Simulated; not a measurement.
# What other settings do to the phonons of PbS (model cell, started as NiAs type)

Wanted: the effect of changed and faulty phonon settings on PbS (model cell, started as NiAs type).

Program: an electronic-structure code. Level of theory: DFT PBEsol, scalar-relativistic, plane waves, PAW. Results are calculated unless marked as measured.

The structure was built from a prototype and need not be the compound's stable phase.

## (1) Set-up

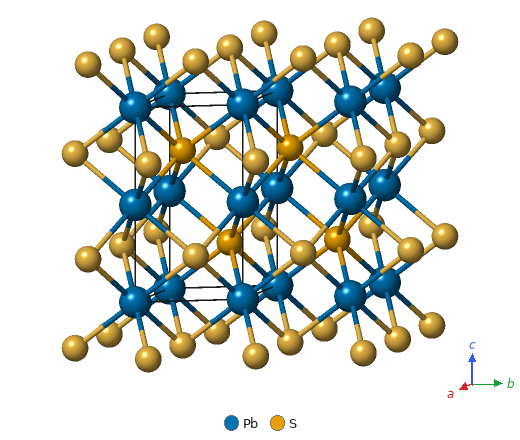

The starting structure, seen slightly off an axis (lead blue, sulfur orange). 1×2×1 cells are drawn. Some periodic images of atoms are drawn too.

## (2) Linear response at the zone centre

The cell comes from relaxations at this level that are not shown. The zone centre comes first: it holds the modes that light can see, as far as symmetry allows. No field response is asked, since the mesh shows no gap.

input.yaml

```yaml
crystal:
  lattice:
    - [4.0683400408, 0.0, 0.0]
    - [-2.0341700204, 3.5232858266, 0.0]
    - [0.0, 0.0, 7.2689196984]
  atoms:
    - { symbol: Pb, position: [0.0, 0.0, 0.0] }
    - { symbol: Pb, position: [0.0, 0.0, 0.5] }
    - { symbol: S, position: [0.3333333333, 0.6666666667, 0.25] }
    - { symbol: S, position: [0.6666666667, 0.3333333333, 0.75] }
kpoints:
  mp_grid: { grid: [12, 12, 6] }
hamiltonian:
  xc: pbesol
scf:
  occupations: { method: methfessel_paxton, width: 0.15 }
output:
  eigenvalues: true
phonons:
  method: dfpt
```

Launch:

```
dft run input.yaml --threads 4 --pin off --max-ram 7168MiB --backend cpu --events-out ev --progress --plain --runs-dir out
```

Numbers of over 12 decimals in the logs are rounded to 6 here.

The log of the run:

```text
Engine: dft, x86_64-unknown-linux-gnu
Pseudopotentials: kind: paw
Pseudopotential: Pb, paw, valence charge 14, recommended cutoff 420 eV (normal), Pb.paw
Pseudopotential: S, paw, valence charge 6, recommended cutoff 420 eV (normal), S.paw
Functional definition: PBEsol
  exchange = pbesol_x
  correlation = pbesol_c
Crystal: 4 atoms, lattice volume = 104.192 Å³
Basis set: ecut = 420 eV, 2005 PW (Γ), exchange–correlation on 60×60×100 points (8 copies of the dense FFT grid, shifted against one another)
Bands: 24, of which v1, the nominal top of the filled ones, is band 20 counted from 1 (19 counted from 0)
Symmetry: 24 space group operations
k-points: 242 of 864 (irreducible under 2 space group operations, time reversal used)
Non-local potential: Pb, projectors of the file, l = 0: 2, l = 1: 2, l = 2: 2, l = 3: 2
Non-local potential: S, projectors of the file, l = 0: 2, l = 1: 2, l = 2: 2
PAW form: soft (Blöchl's): semilocal exchange-correlation on the pseudo side does not see the compensation charge
PAW frozen core: Pb, regenerated for the run's functional, and the local potential with it (the file was generated under x = pbe(κ = 0.804, μ = 0.219515), c = pbe(β = 0.066725))
PAW frozen core: S, regenerated for the run's functional, and the local potential with it (the file was generated under x = pbe(κ = 0.804, μ = 0.219515), c = pbe(β = 0.066725))
PAW one-centre angular grid: Pb, 590 points (default); XC on 64 Gauss nodes
PAW one-centre angular grid: S, 110 points (default); XC on 64 Gauss nodes
Initial density: superposition of atomic densities (neutral atoms: chi_scale 0, normalization atom), corrected by the library's trained network
Initial wavefunctions: pseudopotential atomic-orbital guess
Functional: x = pbesol(κ = 0.804, μ = 0.123457), c = pbesol(β = 0.046)
SCF iter   1: F=—  HF=-25281.605852 eV  |F-HF|=—  |Δ(HF+E_count)|=         —  Δρ=4.26e-3  dr2=3.54e-2  ethr=1.77e-3  ⟨swp⟩=6.2  Hψ=27047  notcnv=0
preconditioner: auto → Kerker (q_TF=auto, 2.326 Å⁻¹)  [metal: Δε(μ)=0.013 eV  Ē_g=13.841 eV  σ=0.150 eV  W_gap=0.08  n_scr=22 (ndim 8)  ℏωp=23.0 eV  f_vac=0.000  D(μ)=0.18/eV (n_scr^D=0)]
SCF iter   2: F=—  HF=-25281.595507 eV  |F-HF|=—  |Δ(HF+E_count)|=   1.03e-2  S|Δr|=    0.00e0  Δρ=1.90e-3  dr2=6.21e-3  ethr=8.85e-5  ⟨swp⟩=1.2  Hψ=7970  notcnv=0
SCF iter   3: F=—  HF=-25281.593933 eV  |F-HF|=—  |Δ(HF+E_count)|=   1.57e-3  S|Δr|=    0.00e0  Δρ=3.73e-4  dr2=1.61e-4  ethr=1.55e-5  ⟨swp⟩=2.0  Hψ=7246  notcnv=0
SCF iter   4: F=—  HF=-25281.593936 eV  |F-HF|=—  |Δ(HF+E_count)|=   2.64e-6  S|Δr|=    0.00e0  Δρ=1.34e-4  dr2=1.97e-5  ethr=4.02e-7  ⟨swp⟩=2.4  Hψ=8117  notcnv=0
SCF iter   5: F=—  HF=-25281.593938 eV  |F-HF|=—  |Δ(HF+E_count)|=   2.26e-6  S|Δr|=    0.00e0  Δρ=2.80e-5  dr2=1.23e-6  ethr=4.92e-8  ⟨swp⟩=2.3  Hψ=8132  notcnv=0
SCF iter   6: F=—  HF=-25281.593941 eV  |F-HF|=—  |Δ(HF+E_count)|=   3.62e-6  S|Δr|=    0.00e0  Δρ=9.38e-6  dr2=1.63e-7  ethr=3.08e-9  ⟨swp⟩=2.2  Hψ=8180  notcnv=0
SCF iter   7: F=—  HF=-25281.593942 eV  |F-HF|=—  |Δ(HF+E_count)|=   9.60e-8  S|Δr|=    0.00e0  Δρ=2.40e-6  dr2=6.27e-9  ethr=4.08e-10  ⟨swp⟩=2.7  Hψ=9915  notcnv=0
SCF iter   8: F=—  HF=-25281.593942 eV  |F-HF|=—  |Δ(HF+E_count)|=   3.37e-9  S|Δr|=    0.00e0  Δρ=6.42e-7  dr2=4.27e-10  ethr=1.57e-11  ⟨swp⟩=2.3  Hψ=8590  notcnv=0
SCF iter   9: F=—  HF=-25281.593942 eV  |F-HF|=—  |Δ(HF+E_count)|=  9.82e-11  S|Δr|=    0.00e0  Δρ=1.36e-7  dr2=1.40e-11  ethr=1.07e-12  ⟨swp⟩=2.0  Hψ=10643  notcnv=0
SCF iter  10: F=-25281.593942 eV  HF=-25281.593942 eV  |F-HF|=3.64e-12  |Δ(HF+E_count)|=    0.00e0  S|Δr|=    0.00e0  Δρ=1.73e-8  dr2=3.91e-13  ethr=1.00e-12  ⟨swp⟩=5.6  Hψ=25006  notcnv=0
SCF 1 converged in 10 iterations: F = -25281.593942 eV  dr2 = 3.91e-13
  greatest PAW one-centre occupation: 0.982 electrons in one spin orbital (limit 2), on the Pb atom at site 0 (counted from 0), in its partial waves of l = 2
DFPT response loops at Γ: preconditioner auto → Kerker (q_TF=auto, 2.326 Å⁻¹) (partly filled bands, converged f_vac=0.000); β = 1.00, the filter's whole step (`scf.mixing.beta` (0.50) is not read by the response loops under this deck's `scf.mixing.preconditioner`; to damp them name `kerker` or `kerker_dos`, under which they read `scf.mixing.beta`, and type it under 1.00, their step now; both keys bind the ground state too); Broyden in place of MSR1
SCF converged after 10 iterations
Stability not checked: this state was not tested for a lower state beside it, because cold or Methfessel-Paxton smearing, or corrected tetrahedra, fill the levels in a way that the test cannot read (fill_not_monotonic; see scf.lower_state_search)
Free energy (F): -25281.593942 eV
Harris-Foulkes:  -25281.593942 eV  (|F-HF|=3.64e-12)
Internal energy: -25281.594037 eV  (E = F + TS)
E sigma→0 (E₀):  -25281.593965 eV
Entropy (-TS):   0.000095 eV (0.024 meV/atom)
Fermi energy:    8.570367 eV
Step filling:    the computed levels leave a gap of 0.0000 eV = 0.0 smearing widths at the electron count; against every level under it full and every level over it empty, smearing changes F+E_penalty+E_count by +4.68e-3 meV and its σ→0 estimate by -0.019 meV
--- Per-component energies (eV) ---
  E_band       = -115.577290
  E_kinetic    = 786.796584
  E_local      = -2477.500356  (includes V_loc(G=0)·N_el)
  E_nonlocal   = 761.606892
  E_hartree    = 963.305699
  E_xc         = -631.207332
  E_vxc        = -440.995237  (∫ρ·V_xc dr)
  E_paw        = -21674.653915  (= ΣΔE_a)
  E_vpaw       = -672.096656  (= ΣTr[D̂ρ^β])
  E_aug_tail   = 0.000096  (compensation charges beyond the density's cutoff)
  E_ewald      = -3010.189836
  E_core_change = 0.248132  (= ΣΔE_core)
  E_smearing   = 0.000095  (= −TS)
  E_closure    = 0.000000  (closes the sum)
  Σ components = -25281.593942   (vs F -25281.593942, Δ=0.00e0)
--- Band table (eV; the first three rows and the last of 242) ---
  k-point 0: bands = [... 16 lower, 6.3468, 6.8080, 6.8080, 8.5991, 8.8640, 11.6750, 11.6750, 12.1515]
  k-point 1: bands = [... 16 lower, 6.3785, 6.7784, 6.7784, 8.0838, 9.4321, 11.6738, 11.6738, 12.0681]
  k-point 2: bands = [... 16 lower, 6.4648, 6.6962, 6.6962, 7.4860, 10.1898, 11.6890, 11.6890, 11.8985]
  k-point 241: bands = [... 16 lower, 5.5206, 5.5206, 6.9061, 6.9061, 9.4688, 9.4688, 11.8851, 11.8851]
--- Phonons (Γ-DFPT): 4 representative perturbations + reference, on 242 of 864 k-points (Σ response iterations 12) ---
  k mesh reduced under 2 symmetry operations, with k and −k counted as one. Each operation leaves every solved perturbation unchanged. A smaller set is not used because it would not reduce the number of displacements times k-points to solve
  ASR residual: 1.541e-5 → 0.000e0 eV/Å²; symmetrization residual: 6.310e-6 eV/Å²
  ASR residual per site (eV/Å²): 1.54e-5 1.54e-5 2.22e-6 2.22e-6
  Γ frequencies (cm⁻¹): -34.24 0.00 0.00 0.00 34.15 34.15 106.54 106.54 118.28 179.54 179.54 238.21
  non-analytic LO–TO correction: not included (Born effective charges unavailable; polar crystals: no LO–TO splitting at Γ)
```

It took 41 s on 4 threads of Intel Xeon 6975P-C (Granite Rapids), shared host; peak memory 2.3 GiB; 2.5 min of CPU time.

Reading the cycles: dr2 is the Hartree energy of the density residual (eV), the measure of convergence; HF is the Harris–Foulkes estimate of the energy, which meets the free energy F at convergence.

Numbers from this step:

| Item | Value |
| --- | --- |
| volume per atom | 26.05 Å³ |
| gap on the k-mesh | 0 eV |
| sum-rule residual before enforcement | 1.54e-5 eV/Å² |
| point group | 6/mmm |
| highest optical mode at the zone centre (no LO-TO term) | 238.2 cm⁻¹ |
| lowest optical zone-centre mode | -34.24 cm⁻¹ |

Patterns of degenerate modes are one choice out of their space. The modes at Γ (shares of kinetic energy by element, %) (negative means imaginary):

| mode | frequency (cm⁻¹) | symmetry | Pb % | S % |
| --- | --- | --- | --- | --- |
| 1 | -34.2 | A2u | 13 | 87 |
| 2 | 0.0 | acoustic | 87 | 13 |
| 3 | 0.0 | acoustic | 87 | 13 |
| 4 | 0.0 | acoustic | 87 | 13 |
| 5 | 34.1 | E2u | 100 | 0 |
| 6 | 34.1 | E2u | 100 | 0 |
| 7 | 106.5 | E1u | 13 | 87 |
| 8 | 106.5 | E1u | 13 | 87 |
| 9 | 118.3 | B2u | 100 | 0 |
| 10 | 179.5 | E2g | 0 | 100 |
| 11 | 179.5 | E2g | 0 | 100 |
| 12 | 238.2 | B1g | 0 | 100 |

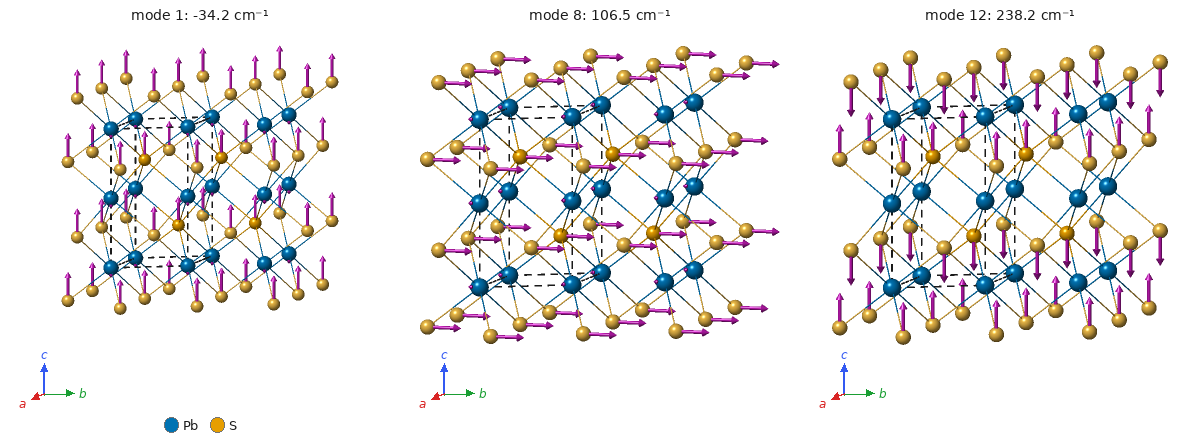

Displacement patterns of modes 1, 8 and 12 at Γ; arrows are exaggerated. 1×2×1 cells are drawn. Some periodic images of atoms are drawn too.

Before it was imposed, the acoustic sum rule was missed by 1.5e-5 eV/Å². Small misses are needed for a sound result but don't prove that mesh and cutoff are converged. The lowest optical mode is imaginary, 34.2i cm⁻¹, so the energy falls along it.

## (3) Phonons on a q mesh

The mesh has a single point along some directions, so zone-edge points there are not solved. Linear response on a 2×2×1 q mesh gives force constants as far as a supercell of that size would.

input.yaml, as its differences from that of step 2:

```diff
@@ -20 +20,9 @@
   method: dfpt
+  qmesh: [2, 2, 1]
+  temperatures: { t_max: 1000, t_step: 50 }
+  qpath:
+    path:
+      - [[0.0, 0.0, 0.0], [0.5, 0.0, 0.0], [0.33333333, 0.33333333, 0.0], [0.0, 0.0, 0.0], [0.0, 0.0, 0.5], [0.5, 0.0, 0.5], [0.33333333, 0.33333333, 0.5], [0.0, 0.0, 0.5]]
+      - [[0.5, 0.0, 0.5], [0.5, 0.0, 0.0]]
+      - [[0.33333333, 0.33333333, 0.5], [0.33333333, 0.33333333, 0.0]]
+    npoints: 10
```

The log of the run:

```text
[...]
Crystal: 4 atoms, lattice volume = 104.192 Å³
Basis set: ecut = 420 eV, 2005 PW (Γ), exchange–correlation on 60×60×100 points (8 copies of the dense FFT grid, shifted against one another)
Bands: 24, of which v1, the nominal top of the filled ones, is band 20 counted from 1 (19 counted from 0)
Symmetry: 24 space group operations
k-points: 76 of 864
[...]
SCF iter   1: F=—  HF=-25281.605932 eV  |F-HF|=—  |Δ(HF+E_count)|=         —  Δρ=4.26e-3  dr2=3.54e-2  ethr=1.77e-3  ⟨swp⟩=6.2  Hψ=8489  notcnv=0
[...]
SCF iter  10: F=-25281.593942 eV  HF=-25281.593942 eV  |F-HF|=1.09e-11  |Δ(HF+E_count)|=  1.09e-11  S|Δr|=    0.00e0  Δρ=1.55e-8  dr2=3.05e-13  ethr=1.00e-12  ⟨swp⟩=5.5  Hψ=7858  notcnv=0
SCF 1 converged in 10 iterations: F = -25281.593942 eV  dr2 = 3.05e-13
[...]
phonons: the bands overlap, so this run is a metal and interpolates without the dipole-dipole term. If the crystal is really an insulator or semiconductor, its LO-TO splitting is missing
NSCF: frozen V_eff on 76 k-points
[...]
DFPT response loops at q = (0, 0, 0) (fractional): preconditioner auto → Kerker (q_TF=auto, 2.326 Å⁻¹) (partly filled bands, converged f_vac=0.000); β = 1.00, the filter's whole step (`scf.mixing.beta` (0.50) is not read by the response loops under this deck's `scf.mixing.preconditioner`; to damp them name `kerker` or `kerker_dos`, under which they read `scf.mixing.beta`, and type it under 1.00, their step now; both keys bind the ground state too); Broyden in place of MSR1
[...]
SCF converged after 10 iterations
[...]
Free energy (F): -25281.593942 eV
[...]
Internal energy: -25281.594037 eV  (E = F + TS)
E sigma→0 (E₀):  -25281.593965 eV
Entropy (-TS):   0.000095 eV (0.024 meV/atom)
Fermi energy:    8.570367 eV
[...]
--- Band table (eV; the first three rows and the last of 76) ---
  k-point 0: bands = [... 16 lower, 6.3468, 6.8080, 6.8080, 8.5991, 8.8640, 11.6750, 11.6750, 12.1515]
  k-point 1: bands = [... 16 lower, 6.3785, 6.7784, 6.7784, 8.0838, 9.4321, 11.6738, 11.6738, 12.0681]
  k-point 2: bands = [... 16 lower, 6.4648, 6.6962, 6.6962, 7.4860, 10.1898, 11.6890, 11.6890, 11.8985]
  k-point 75: bands = [... 16 lower, 6.2281, 6.2281, 6.3125, 6.3125, 8.8994, 8.8994, 12.1813, 12.1813]
--- Phonons (Γ-DFPT): 4 representative perturbations + reference (Σ response iterations 12) ---
  ASR residual: 1.275e-5 → 0.000e0 eV/Å²; symmetrization residual: 2.890e-6 eV/Å²
  ASR residual per site (eV/Å²): 1.28e-5 1.28e-5 2.05e-6 2.05e-6
[...]
--- Phonons (arbitrary-q DFPT): 2 irreducible q on the 2×2×1 mesh ---
  q = [0.0000, 0.0000, 0.0000] (star 1, of the zone-centre solve; hermiticity 1.07e-6, symmetrization 3.95e-12): -34.23 -0.00 -0.00 0.00 34.15 34.15 106.54 106.54 118.28 179.54 179.54 238.21
  q = [0.0000, -0.5000, 0.0000] (star 3, 6 solved perturbations in 1242 linear systems a pass and spin channel, the states on 242 of 864 k-point pairs; hermiticity 1.22e-6, symmetrization 3.05e-13): -64.79 22.21 35.98 47.69 59.87 70.72 86.53 94.02 111.19 181.48 205.10 216.53
  sum rule: each row above includes the acoustic sum rule's correction from the zone centre's row sums; it moved no ω² by more than (0.13 cm⁻¹)²
  mesh force constants: q→R imaginary residual 2.52e-17; ASR residual 1.275e-5 → 0.000e0 eV/Å²; symmetrization residual 3.997e-15 eV/Å²
  interpolated dispersion: 93 rows × 12 modes
  density of states and harmonic sums: on the 18×18×9 q-mesh, interpolated from the force constants of a 2×2×1 supercell (no non-analytic term)
  largest difference from the sums on the solved wave vectors: F 2.87e-1 eV, S 4.35e-4 and C_V 1.48e-4 eV/K
  zero-point energy: 0.076164 eV/cell   skipped modes (ω ≤ 0): 16, of them read as no rigid motion or as one in doubt: 13 (3.841e-2 modes/cell left out, lowest -64.79 cm⁻¹)   left out of the sums: 3.29e-3 of the cell's modes: C_V's classical limit lies that fraction below 3 k_B per atom; for a crystal, a wire or a layer, F and S can be off by more, and a phonons.interpolated_qmesh denser along its periods is the remedy for the sampling
```

Wall time 71 s (4 threads); peak memory 1.7 GiB.

This step gave:

- sum-rule residual before enforcement: 1.28e-5 eV/Å²
- lowest optical zone-centre mode: -34.23 cm⁻¹
- lowest mode on the q mesh (acoustic modes at Γ apart): -64.79 cm⁻¹
- highest frequency at a solved wavevector (no LO-TO term at Γ): 238.2 cm⁻¹

Frequencies (cm⁻¹) solved at each irreducible wavevector; negative means imaginary. Frequencies by wavevector, by row:

| q in reciprocal lattice units | star | mode 1 | mode 2 | mode 3 | mode 4 | mode 10 | mode 11 | mode 12 |
| --- | --- | --- | --- | --- | --- | --- | --- | --- |
| 0 0 0 | 1 | -34.2 | 0 | 0 | 0 | 179.5 | 179.5 | 238.2 |
| 0 -0.5 0 | 3 | -64.8 | 22.2 | 36 | 47.7 | 181.5 | 205.1 | 216.5 |

Symmetry leaves 2 wavevectors to solve. The lowest mode among them, the acoustic zeros apart, lies at q = (0, -0.5, 0) and is imaginary, 64.8i cm⁻¹, so the energy falls along it.

## (4) Test: one atom moved

The change under test: one atom moved. Away from rest the second derivatives are not those of a minimum. Against the base run the input also has no q mesh and a cap on SCF iterations.

input.yaml

```yaml
crystal:
  lattice:
    - [4.0683400408, 0.0, 0.0]
    - [-2.0341700204, 3.5232858266, 0.0]
    - [0.0, 0.0, 7.2689196984]
  atoms:
    - { symbol: Pb, position: [0.0196640397, 0.0, 0.0] }
    - { symbol: Pb, position: [0.0, 0.0, 0.5] }
    - { symbol: S, position: [0.3333333333, 0.6666666667, 0.25] }
    - { symbol: S, position: [0.6666666667, 0.3333333333, 0.75] }
kpoints:
  mp_grid: { grid: [12, 12, 6] }
hamiltonian:
  xc: pbesol
scf:
  occupations: { method: methfessel_paxton, width: 0.15 }
  max_iter: 100
output:
  eigenvalues: true
phonons:
  method: dfpt
```

The log of the run:

```text
[...]
Crystal: 4 atoms, lattice volume = 104.192 Å³
Basis set: ecut = 420 eV, 2005 PW (Γ), exchange–correlation on 60×60×100 points (8 copies of the dense FFT grid, shifted against one another)
Bands: 24, of which v1, the nominal top of the filled ones, is band 20 counted from 1 (19 counted from 0)
Symmetry: 2 space group operations
k-points: 436 of 864 (irreducible under 1 space group operation, time reversal used)
[...]
SCF iter   1: F=—  HF=-25281.602483 eV  |F-HF|=—  |Δ(HF+E_count)|=         —  Δρ=4.27e-3  dr2=3.54e-2  ethr=1.77e-3  ⟨swp⟩=6.2  Hψ=48825  notcnv=0
[...]
SCF iter  10: F=-25281.590625 eV  HF=-25281.590625 eV  |F-HF|=7.28e-12  |Δ(HF+E_count)|=  1.82e-11  S|Δr|=    0.00e0  Δρ=3.45e-8  dr2=1.52e-12  ethr=1.00e-12  ⟨swp⟩=6.0  Hψ=49106  notcnv=0
SCF 1 converged in 10 iterations: F = -25281.590625 eV  dr2 = 1.52e-12
[...]
SCF converged after 10 iterations
[...]
Free energy (F): -25281.590625 eV
[...]
Internal energy: -25281.590743 eV  (E = F + TS)
E sigma→0 (E₀):  -25281.590655 eV
Entropy (-TS):   0.000118 eV (0.030 meV/atom)
Fermi energy:    8.574563 eV
[...]
--- Band table (eV; the first three rows and the last of 436) ---
  k-point 0: bands = [... 16 lower, 6.3452, 6.8072, 6.8076, 8.6053, 8.8634, 11.6765, 11.6790, 12.1509]
  k-point 1: bands = [... 16 lower, 6.3757, 6.7790, 6.7792, 8.0865, 9.4348, 11.6694, 11.6721, 12.0734]
  k-point 2: bands = [... 16 lower, 6.4580, 6.7019, 6.7035, 7.4878, 10.1927, 11.6621, 11.6659, 11.9079]
  k-point 435: bands = [... 16 lower, 5.5759, 5.6415, 5.7410, 5.7862, 10.9209, 11.0969, 11.2035, 11.3355]
[...]
k mesh reduced under 1 symmetry operation, with k and −k counted as one. Each operation leaves every solved perturbation unchanged. A smaller set is not used because it would not reduce the number of displacements times k-points to solve
  ASR residual: 2.015e-5 → 0.000e0 eV/Å²; symmetrization residual: 4.868e-6 eV/Å²
  ASR residual per site (eV/Å²): 2.01e-5 1.92e-5 4.28e-6 4.28e-6
[...]
```

Run time: 2.3 min. Hardware: 4 threads; peak memory 3.7 GiB.

The run finished. A setting was moved off its sound value on purpose, so it serves as a test and not as the result.

The fault put into the input: an atom off its rest position.

(Part 1 of 2 ends here.)

[Logs are printed without paths, hosts, clocks, repeated set-up lines and the standing remarks that a program may print on its own settings, such as how far it seeks lower states.]

[Hosts, paths, dates, database ids (printed as entryN), source tags and the programs' standing remarks are cut or masked in the printed files.]
